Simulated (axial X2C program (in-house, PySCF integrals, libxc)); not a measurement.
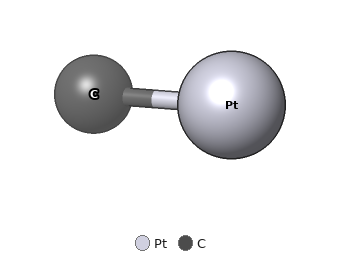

The molecule at the reference distance of 1.668 Å.

# PtC: relativistic diatomic calculation

- system: PtC, single determinant with Ω = 0.
- method: HF, two-component X2C with atomic mean-field Coulomb and Gaunt terms, Pt dyall-cv3z, C dyall-v3z (cores contracted) (axial X2C program (in-house, PySCF integrals, libxc))

**Summary**

| quantity | value |
| --- | --- |
| outcome | converged |
| bond length rₑ | 1.666 Å |
| ωₑ | 1017 cm⁻¹ |
| energy at the minimum | −18449.59566 hartree |
| depth below the fragments | 1.37 eV |
| hardware | 1 thread of AMD EPYC (Zen 3), 24 GiB of memory available, shared host |
| wall time | 7.1 s |
| peak memory | 0.87 GiB |

**Notes**

Hartree–Fock lacks correlation, so it usually binds too weakly. Caveats: 6 of the 10 points asked for were kept.

**Input file**
```
{"zs": [78, 6], "q": 0, "bas": ["dyall-cv3z", "dyall-v3z"], "levels": ["PBE0", "HF", "r2SCAN0"], "cc": true, "r0": 1.79, "thr": -2.0, "nmax": 90, "npts": 10, "nst": 2, "ntry": 6}
```

The line is the task of a batch: nuclear charges, charge, bases, the levels to run, a first guess of the distance and further settings. This report covers HF with spin-orbit coupling. The log is that of the reference distance 1.668 Å.

Launched within a batch (the task file carries these settings):
```bash
python <driver script> task.json out
```

**The program's output**
```
two-component X2C + atomic mean field  HF
basis functions 220  fitting functions 1115  grid points 5077
iter        total energy     max residual
   1     -18449.548884988     1.10e+00
   2     -18449.590427730     1.67e-02
   3     -18449.590554983     1.65e-01
   4     -18449.594953600     3.48e-02
   5     -18449.595370707     5.09e-03
   6     -18449.595616947     1.42e-02
   7     -18449.595646450     1.86e-03
   8     -18449.595650266     6.32e-04
   9     -18449.595651470     7.41e-04
  10     -18449.595652516     3.09e-04
  11     -18449.595653148     1.22e-04
  12     -18449.595653399     1.64e-04
  13     -18449.595653479     6.54e-05
  14     -18449.595653512     1.52e-05
  15     -18449.595653523     2.87e-05
  16     -18449.595653525     1.01e-05
  17     -18449.595653526     1.85e-06
converged
one-electron -25577.59246863  Coulomb 7357.17012384  exact exchange -360.75512279  xc functional 0.00000000  nuclear repulsion 148.47418148  atomic mean-field constant -16.89236743
```

**The points of the curve**

```csv
R (Å),E (hartree),"dipole (D; origin at the first atom, positive when the second is positive)",highest filled (eV),lowest empty (eV)
1.568,−18449.586419,−1.70,−8.31,0.18
1.618,−18449.593629,−1.93,−8.36,0.15
1.668,−18449.595654,−2.11,−8.40,0.13
1.726,−18449.593108,−2.25,−8.44,0.10
1.785,−18449.586702,−2.32,−8.47,0.09
1.860,−18449.574644,−2.32,−8.49,0.08
```

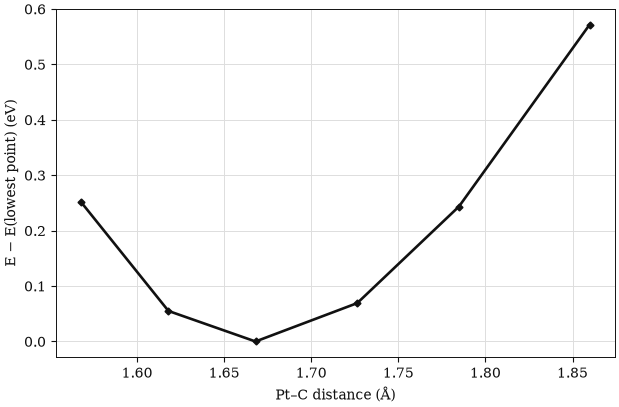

Energy at 6 bond lengths, for one set of occupations held fixed; the line joins the points. A polynomial of degree 4 through 6 points gives rₑ = 1.666 Å, ωₑ = 1017 cm⁻¹, ωₑxₑ = 4.7 cm⁻¹ and Bₑ = 0.5370 cm⁻¹. The minimum lies 1.37 eV below Pt + C, each computed as one determinant at the same level.

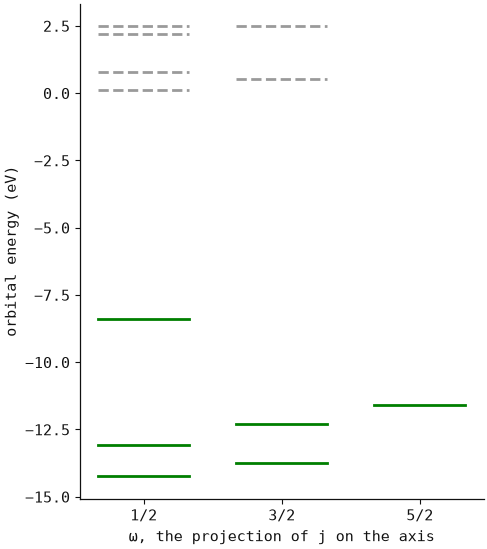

Orbital energies near the frontier at 1.67 Å, filled (solid) and empty (dashed); the Kramers partners at −ω are degenerate and not drawn. The highest filled spinor (1/2; 45 % Pt s, 35 % C p) lies at −8.40 eV, the lowest empty one (1/2; 56 % Pt p, 26 % C p) at 0.13 eV.
